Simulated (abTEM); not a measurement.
# Intensity of 001 against tilt in SnO

SnO in the tetragonal space group P4/nmm; a = 3.857 Å and c = 5.004 Å. A beam of 300 keV electrons is tilted in steps through the Bragg condition of 001 (1.0 on the axis, a tilt of 1.97 mrad), in a multislice simulation (abTEM) with the atoms at rest. It is also turned 55 mrad off the zone axis [100], so that at the Bragg condition 72 % or more of the intensity stays in the row of reflections through the direct beam and 001.

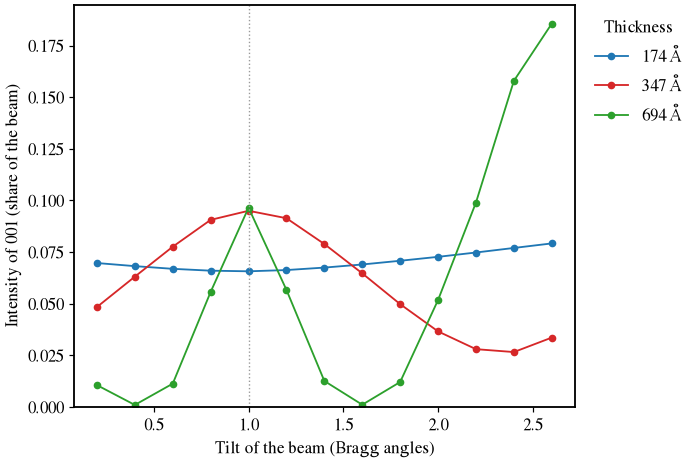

Behind 694 Å the highest value shown is 19 %, at 2.6 Bragg angles. The potential includes the change by bonding. With free atoms alone the curve for 694 Å would differ by up to 14 % of its highest value; such differences let electron diffraction measure bonding.

Cost of the run (abTEM, rocking curves, SnO): 16 s of wall time on 1 thread of Arm Neoverse V2, shared host.
